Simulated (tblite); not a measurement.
# Run report: CH5Ge, geometry relaxation

CH5Ge, multiplicity 2, computed with GFN2-xTB geometry optimisation, gas phase (tblite 0.8.0).

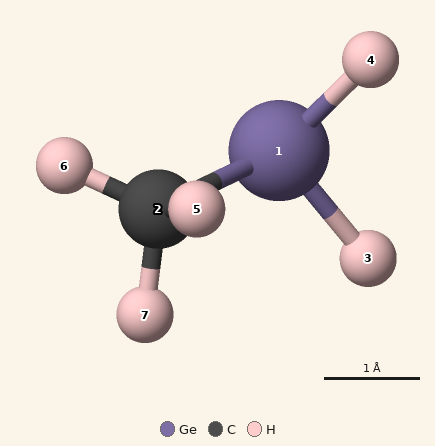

**Figure 1.** The starting structure (ball-and-stick view, seen at a tilt; atoms are numbered from 1 in the order of the input). Sticks mark near contacts.

Input:
```
{"job": {"kind": "relax", "xc": "GFN2-xTB", "basis": "xTB"}, "charge": 0, "multiplicity": 2}
Ge     1.026960     0.034747    -0.522317
C     -0.838923     0.015915    -0.039234
H      1.840492    -1.152485     0.097223
H      1.621786     1.305926     0.166606
H     -1.047610     0.529950     0.932365
H     -1.510121     0.310449    -0.848597
H     -1.083869    -1.066916     0.206197
```

The first line tells a small driver script what to run in tblite; the rest is the geometry in Å.

Run on 1 CPU thread, shared host.

Launched with:
```bash
OMP_NUM_THREADS=1 python <driver script> task.json out
```

Output:
```
step      E/eV     max force
  0    -178.07739    2.620
  1    -178.19253    0.817
  2    -178.22376    0.601
  3    -178.23986    0.518
  4    -178.25598    0.366
  5    -178.26039    0.184
  6    -178.26324    0.199
  7    -178.26557    0.193
  8    -178.26799    0.214
  9    -178.26982    0.140
 10    -178.27104    0.098
 11    -178.27182    0.073
 12    -178.27225    0.053
 13    -178.27249    0.047
 14    -178.27271    0.054
 15    -178.27298    0.060
 16    -178.27329    0.062
 17    -178.27363    0.077
 18    -178.27402    0.068
 19    -178.27443    0.068
 20    -178.27477    0.059
 21    -178.27502    0.059
 22    -178.27530    0.064
 23    -178.27576    0.078
 24    -178.27652    0.119
 25    -178.27751    0.144
 26    -178.27859    0.127
 27    -178.27965    0.095
 28    -178.28070    0.096
 29    -178.28235    0.110
 30    -178.28456    0.144
 31    -178.28622    0.166
 32    -178.28715    0.164
 33    -178.28967    0.161
 34    -178.29223    0.153
 35    -178.29506    0.126
 36    -178.29636    0.099
 37    -178.29747    0.074
 38    -178.29803    0.086
 39    -178.29856    0.088
 40    -178.29905    0.079
 41    -178.29964    0.070
 42    -178.29978    0.054
 43    -178.30003    0.024
 44    -178.30006    0.017
 45    -178.30008    0.011
 46    -178.30009    0.011
 47    -178.30011    0.010
 48    -178.30013    0.010
 49    -178.30014    0.010
 50    -178.30015    0.009
 51    -178.30017    0.011
 52    -178.30018    0.007
```

Trajectory as extended XYZ (Å, eV, eV/Å), 27 frames, from step=0 to step=52:
```
7
Properties=species:S:1:pos:R:3:forces:R:3 step=0 energy=-178.07739
Ge    1.0270    0.0347   -0.5223    1.2640   0.4000  -0.8040
C    -0.8389    0.0159   -0.0392   -1.4350  -1.5360   1.5650
H     1.8405   -1.1525    0.0972   -0.1940   0.1300   0.2430
H     1.6218    1.3059    0.1666    0.0520  -0.1810   0.0780
H    -1.0476    0.5300    0.9324    0.0920   0.0080  -1.0260
H    -1.5101    0.3104   -0.8486    0.1140   0.1810   0.4060
H    -1.0839   -1.0669    0.2062    0.1080   0.9980  -0.4620
7
Properties=species:S:1:pos:R:3:forces:R:3 step=2 energy=-178.22376
Ge    1.0583    0.0470   -0.5474    0.1100   0.1400  -0.3760
C    -0.8717   -0.0208   -0.0079    0.1620   0.0040  -0.1240
H     1.8346   -1.1477    0.1058   -0.0940   0.1350   0.1710
H     1.6248    1.3008    0.1703    0.1290  -0.0470   0.1230
H    -1.0467    0.5343    0.9069   -0.0420   0.2300  -0.1390
H    -1.5051    0.3150   -0.8309    0.0100   0.0720   0.3390
H    -1.0856   -1.0510    0.1955   -0.2750  -0.5340   0.0070
7
Properties=species:S:1:pos:R:3:forces:R:3 step=4 energy=-178.25598
Ge    1.0756    0.0600   -0.5806   -0.2070  -0.0420   0.0100
C    -0.8712   -0.0392   -0.0033    0.3350  -0.0290  -0.1430
H     1.8258   -1.1359    0.1201   -0.0650   0.1600   0.0440
H     1.6352    1.2959    0.1800    0.1170  -0.0070   0.0630
H    -1.0483    0.5511    0.8888    0.0840   0.0270   0.0080
H    -1.5045    0.3222   -0.8040   -0.1370   0.0340  -0.0080
H    -1.1039   -1.0764    0.1913   -0.1280  -0.1440   0.0260
7
Properties=species:S:1:pos:R:3:forces:R:3 step=6 energy=-178.26324
Ge    1.0722    0.0620   -0.5889   -0.0660  -0.0120   0.0810
C    -0.8599   -0.0468   -0.0072   -0.0550  -0.0330  -0.0380
H     1.8200   -1.1247    0.1261   -0.0570   0.1260   0.0140
H     1.6435    1.2936    0.1852    0.0610  -0.0400   0.0010
H    -1.0434    0.5552    0.8823    0.1590  -0.1060  -0.0570
H    -1.5097    0.3249   -0.7960   -0.0280  -0.0400   0.0090
H    -1.1141   -1.0868    0.1908   -0.0140   0.1050  -0.0100
7
Properties=species:S:1:pos:R:3:forces:R:3 step=8 energy=-178.26799
Ge    1.0640    0.0623   -0.5871    0.1040   0.0640   0.0040
C    -0.8554   -0.0523   -0.0141   -0.2120  -0.0050   0.0250
H     1.8122   -1.1080    0.1309   -0.0300   0.0370   0.0400
H     1.6533    1.2892    0.1884    0.0010  -0.0560  -0.0290
H    -1.0278    0.5498    0.8757    0.1270  -0.0660   0.0060
H    -1.5159    0.3236   -0.7917   -0.0080  -0.0280  -0.0260
H    -1.1217   -1.0869    0.1902    0.0190   0.0540  -0.0180
7
Properties=species:S:1:pos:R:3:forces:R:3 step=10 energy=-178.27104
Ge    1.0630    0.0661   -0.5866    0.0540   0.0430  -0.0560
C    -0.8612   -0.0564   -0.0187   -0.0330   0.0310  -0.0070
H     1.8047   -1.0938    0.1374    0.0030  -0.0310   0.0600
H     1.6609    1.2830    0.1894   -0.0160  -0.0090  -0.0120
H    -1.0095    0.5432    0.8724    0.0440   0.0100   0.0870
H    -1.5222    0.3217   -0.7906   -0.0580   0.0170  -0.0630
H    -1.1270   -1.0863    0.1889    0.0050  -0.0620  -0.0080
7
Properties=species:S:1:pos:R:3:forces:R:3 step=12 energy=-178.27225
Ge    1.0656    0.0697   -0.5897   -0.0260  -0.0260  -0.0380
C    -0.8659   -0.0566   -0.0207    0.0450   0.0170  -0.0190
H     1.8019   -1.0899    0.1435    0.0030  -0.0250   0.0430
H     1.6629    1.2803    0.1892   -0.0070   0.0320   0.0040
H    -0.9996    0.5408    0.8755    0.0050  -0.0030   0.0300
H    -1.5278    0.3219   -0.7932   -0.0370   0.0170   0.0020
H    -1.1285   -1.0887    0.1876    0.0160  -0.0130  -0.0220
7
Properties=species:S:1:pos:R:3:forces:R:3 step=14 energy=-178.27271
Ge    1.0656    0.0694   -0.5931   -0.0070  -0.0320   0.0030
C    -0.8658   -0.0555   -0.0222    0.0010  -0.0010  -0.0030
H     1.8012   -1.0904    0.1484   -0.0110  -0.0040   0.0210
H     1.6628    1.2813    0.1890   -0.0130   0.0200  -0.0120
H    -0.9959    0.5395    0.8784    0.0030  -0.0270  -0.0280
H    -1.5317    0.3230   -0.7937    0.0010   0.0080   0.0510
H    -1.1275   -1.0897    0.1855    0.0260   0.0350  -0.0320
7
Properties=species:S:1:pos:R:3:forces:R:3 step=16 energy=-178.27329
Ge    1.0648    0.0665   -0.5972    0.0400  -0.0010   0.0480
C    -0.8649   -0.0540   -0.0249   -0.0240  -0.0100   0.0090
H     1.7990   -1.0910    0.1568   -0.0250   0.0120   0.0010
H     1.6618    1.2841    0.1876   -0.0280  -0.0130  -0.0450
H    -0.9902    0.5355    0.8801    0.0030  -0.0220  -0.0340
H    -1.5374    0.3254   -0.7902    0.0170   0.0180   0.0480
H    -1.1243   -1.0889    0.1800    0.0170   0.0150  -0.0260
7
Properties=species:S:1:pos:R:3:forces:R:3 step=18 energy=-178.27402
Ge    1.0662    0.0627   -0.5992    0.0380   0.0250   0.0510
C    -0.8640   -0.0530   -0.0285    0.0140  -0.0100   0.0020
H     1.7938   -1.0903    0.1689   -0.0250   0.0140  -0.0020
H     1.6586    1.2868    0.1822   -0.0270  -0.0250  -0.0570
H    -0.9818    0.5288    0.8803   -0.0020   0.0070   0.0210
H    -1.5446    0.3306   -0.7821    0.0120   0.0390  -0.0070
H    -1.1194   -1.0880    0.1706   -0.0100  -0.0500  -0.0080
7
Properties=species:S:1:pos:R:3:forces:R:3 step=20 energy=-178.27477
Ge    1.0701    0.0600   -0.5978   -0.0230   0.0080   0.0000
C    -0.8623   -0.0530   -0.0318    0.0300  -0.0090   0.0060
H     1.7864   -1.0886    0.1816   -0.0090   0.0070   0.0110
H     1.6532    1.2884    0.1724   -0.0010   0.0080  -0.0280
H    -0.9733    0.5218    0.8818   -0.0030   0.0020   0.0500
H    -1.5507    0.3389   -0.7736    0.0320   0.0320  -0.0370
H    -1.1148   -1.0899    0.1597   -0.0270  -0.0490  -0.0020
7
Properties=species:S:1:pos:R:3:forces:R:3 step=22 energy=-178.27530
Ge    1.0714    0.0588   -0.5961   -0.0450  -0.0210  -0.0360
C    -0.8602   -0.0537   -0.0323   -0.0160  -0.0100   0.0240
H     1.7817   -1.0877    0.1888    0.0030   0.0080   0.0180
H     1.6493    1.2900    0.1639    0.0200   0.0360  -0.0030
H    -0.9699    0.5176    0.8855    0.0010  -0.0360   0.0160
H    -1.5502    0.3461   -0.7706    0.0630   0.0020  -0.0090
H    -1.1135   -1.0936    0.1531   -0.0250   0.0200  -0.0100
7
Properties=species:S:1:pos:R:3:forces:R:3 step=24 energy=-178.27652
Ge    1.0693    0.0543   -0.5959   -0.0060  -0.0420  -0.0440
C    -0.8569   -0.0562   -0.0310   -0.0820  -0.0040   0.0350
H     1.7717   -1.0844    0.2067    0.0200   0.0180   0.0170
H     1.6430    1.2974    0.1445    0.0310   0.0430   0.0070
H    -0.9622    0.5046    0.8966   -0.0040  -0.0880  -0.0430
H    -1.5417    0.3624   -0.7663    0.0720  -0.0400   0.0480
H    -1.1145   -1.1005    0.1378   -0.0320   0.1130  -0.0190
7
Properties=species:S:1:pos:R:3:forces:R:3 step=26 energy=-178.27859
Ge    1.0649    0.0439   -0.5993    0.0770  -0.0220  -0.0020
C    -0.8540   -0.0611   -0.0291   -0.0500   0.0110   0.0040
H     1.7538   -1.0745    0.2427    0.0520   0.0240   0.0070
H     1.6354    1.3125    0.1103    0.0210   0.0040  -0.0180
H    -0.9448    0.4745    0.9142   -0.0310  -0.0860  -0.0410
H    -1.5264    0.3895   -0.7551   -0.0010  -0.0390   0.0600
H    -1.1201   -1.1071    0.1085   -0.0670   0.1080  -0.0090
7
Properties=species:S:1:pos:R:3:forces:R:3 step=28 energy=-178.28070
Ge    1.0661    0.0324   -0.6035    0.0740   0.0120   0.0410
C    -0.8521   -0.0651   -0.0307    0.0590   0.0190  -0.0380
H     1.7383   -1.0607    0.2820    0.0830   0.0140   0.0040
H     1.6306    1.3259    0.0767    0.0080  -0.0330  -0.0420
H    -0.9251    0.4388    0.9278   -0.0500  -0.0180   0.0380
H    -1.5189    0.4137   -0.7380   -0.0800   0.0230  -0.0040
H    -1.1302   -1.1074    0.0779   -0.0950  -0.0190   0.0010
7
Properties=species:S:1:pos:R:3:forces:R:3 step=30 energy=-178.28456
Ge    1.0770    0.0077   -0.6045   -0.0200   0.0220   0.0600
C    -0.8433   -0.0733   -0.0358    0.0280  -0.0110  -0.0350
H     1.7145   -1.0285    0.3657    0.1430   0.0070   0.0110
H     1.6201    1.3519   -0.0040    0.0080  -0.0640  -0.0360
H    -0.8911    0.3576    0.9592   -0.0410   0.0350   0.0360
H    -1.5052    0.4701   -0.6986   -0.0650   0.0690  -0.0140
H    -1.1634   -1.1079    0.0104   -0.0530  -0.0590  -0.0230
7
Properties=species:S:1:pos:R:3:forces:R:3 step=32 energy=-178.28715
Ge    1.0880   -0.0126   -0.5970   -0.1120  -0.0140   0.0370
C    -0.8365   -0.0811   -0.0372   -0.1360  -0.0200   0.0410
H     1.7158   -1.0021    0.4262    0.1610   0.0250   0.0190
H     1.6137    1.3699   -0.0755    0.0090  -0.0740   0.0000
H    -0.8806    0.2898    0.9867   -0.0050   0.0330  -0.0890
H    -1.4871    0.5184   -0.6682    0.0330   0.0330   0.0480
H    -1.2045   -1.1047   -0.0427    0.0500   0.0170  -0.0540
7
Properties=species:S:1:pos:R:3:forces:R:3 step=34 energy=-178.29223
Ge    1.0852   -0.0117   -0.5863   -0.1100  -0.1040  -0.0230
C    -0.8430   -0.0807   -0.0312   -0.1100   0.0130   0.0430
H     1.7591   -1.0080    0.4055    0.0830   0.0520   0.0180
H     1.6185    1.3601   -0.0713    0.0150  -0.0050   0.0400
H    -0.9120    0.3014    0.9851    0.0400   0.0480  -0.0190
H    -1.4809    0.5163   -0.6764    0.0230   0.0420   0.0070
H    -1.2181   -1.0999   -0.0331    0.0590  -0.0440  -0.0660
7
Properties=species:S:1:pos:R:3:forces:R:3 step=36 energy=-178.29636
Ge    1.0758   -0.0258   -0.5796    0.0280  -0.0940  -0.0090
C    -0.8542   -0.0829   -0.0271   -0.0870   0.0100   0.0270
H     1.7959   -0.9964    0.4221   -0.0190   0.0880  -0.0270
H     1.6207    1.3572   -0.0926   -0.0210  -0.0280   0.0270
H    -0.9195    0.2878    0.9942    0.0130  -0.0020  -0.0360
H    -1.4743    0.5392   -0.6696    0.0460  -0.0290   0.0480
H    -1.2356   -1.1015   -0.0553    0.0420   0.0550  -0.0290
7
Properties=species:S:1:pos:R:3:forces:R:3 step=38 energy=-178.29803
Ge    1.0755   -0.0415   -0.5782    0.0220   0.0090  -0.0170
C    -0.8591   -0.0868   -0.0285    0.0060   0.0000   0.0020
H     1.7991   -0.9732    0.4509   -0.0140   0.0400  -0.0050
H     1.6201    1.3578   -0.1176   -0.0490  -0.0710   0.0000
H    -0.9063    0.2617    1.0003   -0.0210  -0.0150  -0.0020
H    -1.4714    0.5603   -0.6515    0.0360  -0.0240   0.0220
H    -1.2491   -1.1007   -0.0831    0.0200   0.0610   0.0000
7
Properties=species:S:1:pos:R:3:forces:R:3 step=40 energy=-178.29905
Ge    1.0791   -0.0548   -0.5759   -0.0380   0.0500  -0.0340
C    -0.8577   -0.0907   -0.0278    0.0390   0.0060  -0.0070
H     1.7985   -0.9518    0.4767    0.0180  -0.0030   0.0290
H     1.6135    1.3573   -0.1473   -0.0420  -0.0670  -0.0020
H    -0.9014    0.2323    1.0090   -0.0140  -0.0120   0.0140
H    -1.4591    0.5806   -0.6335    0.0190  -0.0020  -0.0060
H    -1.2641   -1.0954   -0.1088    0.0170   0.0270   0.0060
7
Properties=species:S:1:pos:R:3:forces:R:3 step=42 energy=-178.29978
Ge    1.0800   -0.0739   -0.5728   -0.0260   0.0170  -0.0030
C    -0.8540   -0.0945   -0.0243   -0.0260   0.0030  -0.0020
H     1.8064   -0.9229    0.5159    0.0130  -0.0060   0.0090
H     1.5980    1.3526   -0.1949   -0.0150  -0.0210   0.0050
H    -0.9014    0.1875    1.0259    0.0060  -0.0180  -0.0430
H    -1.4351    0.6140   -0.6091    0.0240  -0.0200   0.0160
H    -1.2852   -1.0852   -0.1485    0.0240   0.0440   0.0190
7
Properties=species:S:1:pos:R:3:forces:R:3 step=44 energy=-178.30006
Ge    1.0777   -0.0678   -0.5744   -0.0030  -0.0020  -0.0050
C    -0.8545   -0.0920   -0.0247    0.0110   0.0050  -0.0010
H     1.8061   -0.9318    0.5022    0.0050  -0.0020   0.0030
H     1.5996    1.3501   -0.1786   -0.0100  -0.0010   0.0050
H    -0.9036    0.2026    1.0206    0.0060  -0.0030   0.0000
H    -1.4408    0.6029   -0.6177   -0.0030   0.0140  -0.0100
H    -1.2759   -1.0864   -0.1351   -0.0060  -0.0120   0.0080
7
Properties=species:S:1:pos:R:3:forces:R:3 step=46 energy=-178.30009
Ge    1.0771   -0.0664   -0.5751    0.0080  -0.0080   0.0000
C    -0.8543   -0.0912   -0.0251   -0.0020  -0.0020  -0.0030
H     1.8057   -0.9341    0.4999    0.0000   0.0030  -0.0040
H     1.5993    1.3499   -0.1750   -0.0090   0.0020   0.0050
H    -0.9030    0.2055    1.0196    0.0040   0.0010  -0.0030
H    -1.4423    0.6012   -0.6201    0.0030   0.0030   0.0000
H    -1.2738   -1.0873   -0.1319   -0.0050   0.0010   0.0050
7
Properties=species:S:1:pos:R:3:forces:R:3 step=48 energy=-178.30013
Ge    1.0775   -0.0666   -0.5761    0.0000  -0.0010   0.0030
C    -0.8542   -0.0910   -0.0258   -0.0010  -0.0060   0.0050
H     1.8063   -0.9344    0.4976    0.0020  -0.0040   0.0000
H     1.5975    1.3489   -0.1714   -0.0060   0.0050   0.0010
H    -0.9024    0.2077    1.0185    0.0060   0.0050  -0.0070
H    -1.4423    0.6007   -0.6218    0.0040  -0.0050   0.0030
H    -1.2736   -1.0876   -0.1288   -0.0050   0.0060  -0.0040
7
Properties=species:S:1:pos:R:3:forces:R:3 step=50 energy=-178.30015
Ge    1.0778   -0.0679   -0.5761   -0.0050   0.0070   0.0030
C    -0.8542   -0.0916   -0.0258    0.0010  -0.0010   0.0010
H     1.8082   -0.9338    0.4975    0.0030  -0.0080   0.0040
H     1.5955    1.3488   -0.1712   -0.0050   0.0010  -0.0020
H    -0.9022    0.2076    1.0182    0.0080   0.0040  -0.0010
H    -1.4405    0.6017   -0.6217    0.0020  -0.0070   0.0010
H    -1.2758   -1.0872   -0.1286   -0.0050   0.0030  -0.0060
7
Properties=species:S:1:pos:R:3:forces:R:3 step=52 energy=-178.30018
Ge    1.0781   -0.0690   -0.5758   -0.0030   0.0070   0.0020
C    -0.8538   -0.0924   -0.0259    0.0020   0.0040  -0.0020
H     1.8100   -0.9343    0.4979    0.0010  -0.0040   0.0020
H     1.5917    1.3495   -0.1711   -0.0020  -0.0030  -0.0020
H    -0.9003    0.2078    1.0177    0.0040   0.0010   0.0030
H    -1.4384    0.6024   -0.6217    0.0000  -0.0030  -0.0010
H    -1.2786   -1.0864   -0.1289   -0.0010  -0.0020  -0.0030
```

Key numbers:

- outcome: converged
- total energy: −178.3002 eV
- peak memory: 0.18 GiB

Cost: the GFN2-xTB geometry optimisation behind this (7 atoms in its input) took 0.38 s of wall time on one thread of Arm Neoverse V1. The machine was shared with other jobs.
